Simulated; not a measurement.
# Calculations on BHClF3

### Relaxation

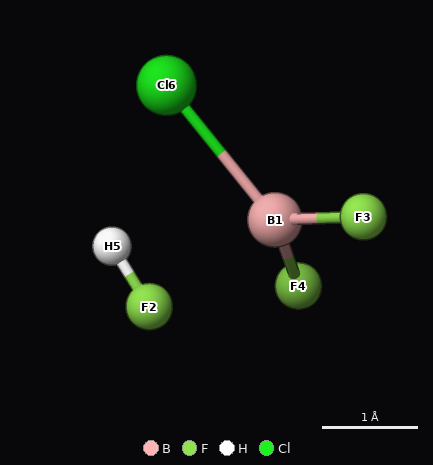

This is the input geometry for a relaxation of BHClF3 (started from a transition state, displaced along its imaginary mode). A ball-and-stick model, seen at a tilt.

Method: RKS PBE0-D4/def2-TZVP.

Input file:
```yaml
crystal:
  periodic: [false, false, false]
  atoms:
    - {symbol: B, position_ang: [-0.435618, 0.188929, -0.258203]}
    - {symbol: F, position_ang: [0.883630, -0.960676, 0.062176]}
    - {symbol: F, position_ang: [-0.175076, 0.609716, -1.495339]}
    - {symbol: F, position_ang: [-1.529914, -0.543097, -0.053016]}
    - {symbol: H, position_ang: [1.064976, -0.482875, 0.614418]}
    - {symbol: Cl, position_ang: [0.192002, 1.188104, 1.129963]}
basis:
  gaussian: {orbitals: def2-TZVP}
hamiltonian: {xc: pbe0, dispersion: d4}
relax: {f_tol: 0.005, max_steps: 200}
```

Run as
```bash
dft run in.yaml --threads 4 --pin off --events-out ev --progress --plain --max-ram 9574MiB
```

**Where does the relaxation end?**

H5 moves most after the best rigid fit: 0.77 Å. Largest moves by element: H 0.77 Å, Cl 0.46 Å, F 0.40 Å, B 0.40 Å. Some distances before and after: H5–Cl6 1.954 → 3.032 Å, B1–F2 1.779 → 2.572 Å, F2–H5 0.752 → 0.923 Å, B1–Cl6 1.822 → 1.754 Å. Bond angles that change, for instance: F3–B1–Cl6 117.8° → 119.9°. The energy falls by 46.0 kcal/mol in 13 geometry steps. Largest force component: 15 eV/Å at the start, 0.0013 eV/Å at the end.

The structure at the end:

```xyz
6

B    -0.7140    0.4712   -0.2941
F     1.1504   -1.2623    0.0717
F    -0.2941    0.7055   -1.5112
F    -1.6345   -0.4350   -0.0842
H     1.6468   -0.9529    0.7853
Cl   -0.1546    1.4735    1.0325
```

After the run, drawn alike:

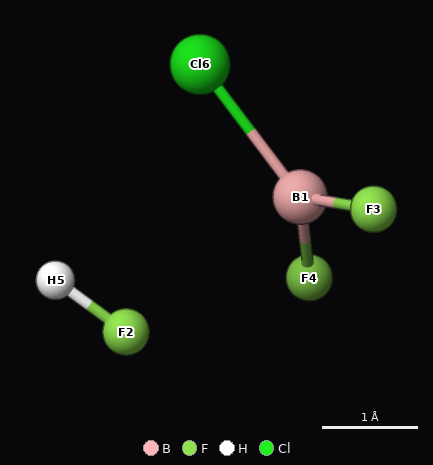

### Relaxation

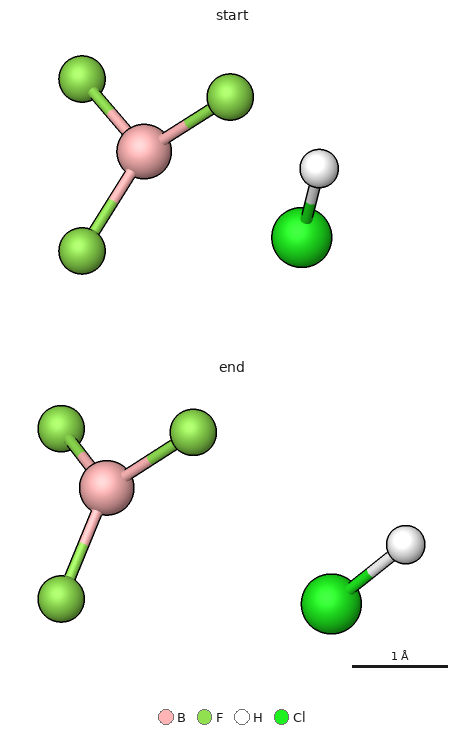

The structure of BHClF$_{3}$ (started from a transition state, displaced along its imaginary mode) before (top) and after (bottom) a relaxation, at one scale.

The picture is a ball-and-stick view, seen from a free direction.

The calculation used RKS PBE0-D4/def2-TZVP. (force threshold 0.005 eV/Å; at most 200 steps)

**What changed between the two?**

After 12 accepted moves (13 points after the start) the energy has fallen by 1.098 eV. Largest force component: 4.5 eV/Å at the start, 0.001 eV/Å at the end. The line search rejected the trial step at point 12 of the run, counted from 0. The forces were under the threshold at step 11 (counted from 0), but the run went on from there. The largest move after the best rigid fit is that of the H atom, 1.00 Å. By element the largest moves are H 1.00 Å, F 0.48 Å, B 0.48 Å, Cl 0.40 Å. Near-neighbour distances that change, for instance: B–Cl 2.216 → 3.087 Å, Cl–H 1.193 → 1.281 Å, B–F 1.341 → 1.311 Å, B–F 1.300 → 1.316 Å. Among the angles between lasting bonds that change: F–B–F 117.5° → 119.8°.

### Reaction

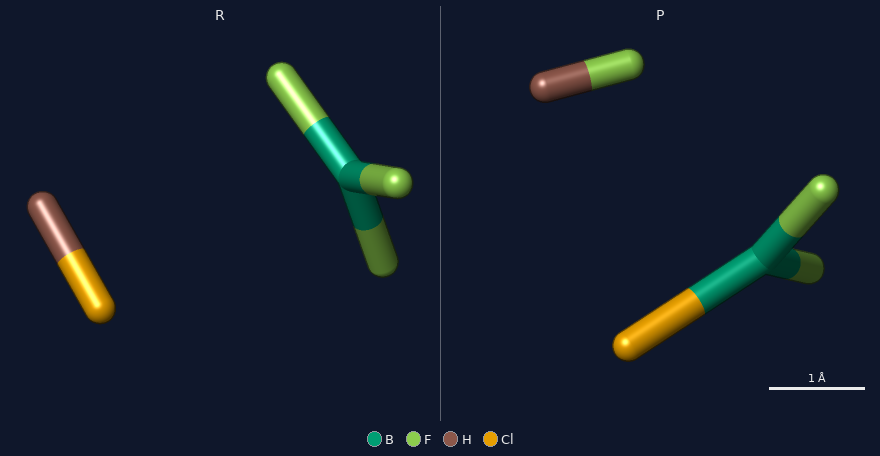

Reactant (R) and product (P) of one elementary step of BHClF3. The picture is a stick view, seen at a tilt.

Stationary points at PBE0-D4/def2-TZVP, single-point energies with CCSD(T)/CBS, BHLYP-D4, PBE0-D4 (def2-TZVPP where no basis is named). The energies are electronic, without zero-point or thermal terms, and both ends are the minima reached downhill from the saddle, with any fragments still in contact. CCSD(T)/CBS stands for a frozen-core estimate: MP2 correlation extrapolated from def2-TZVPP and def2-QZVPP, CCSD(T) minus MP2 from the smaller set.

### Predict the saddle point between them and the barrier.

Counted by bonded pieces, R holds BF₃ + HCl and P holds BClF₂ + HF. From R over the saddle to P, bonds form: B–Cl (3.09 → 2.02 → 1.75 Å), F–H (2.95 → 1.15 → 0.92 Å). Bonds break: B–F (1.32 → 1.54 → 2.57 Å), Cl–H (1.28 → 1.57 → 3.03 Å). The saddle has one imaginary mode, 862i cm⁻¹. With CCSD(T)/CBS the barrier is 1.39 eV from R and 0.77 eV from P, and P lies 0.62 eV above R.

```csv
level,barrier from R (eV),barrier from P (eV),P less R (eV)
CCSD(T)/CBS,1.39,0.77,0.62
BHLYP-D4,1.56,0.85,0.71
PBE0-D4,1.18,0.59,0.59
```

Against CCSD(T)/CBS, BHLYP-D4 comes closest on the barrier from R (+0.17 eV) and PBE0-D4 misses most (−0.21 eV).

The saddle point in the same view, with dashed sticks for the bonds that form or break:

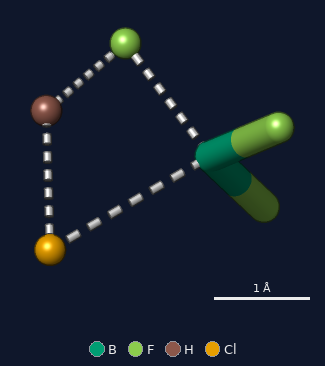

Limits of the set-up: the start holds two separate molecules, 2.9 Å apart at their closest, whose relative position is a soft coordinate.

Wall times with 6 atoms in the input, where recorded: BHLYP-D4/def2-TZVPP (3 runs), 1 to 1.1 s each; PBE0-D4/def2-TZVPP (3 runs), 1.1 to 1.2 s each; PBE0-D4/def2-TZVP (2 runs), 20 to 21 s each; PBE0-D4/def2-TZVP vibrational analysis (3 runs), 21 to 24 s each. They ran on 4 threads of Arm Neoverse V2. The times give a sense of scale, and aren't a controlled comparison. The hosts were shared, and the program was a development build.
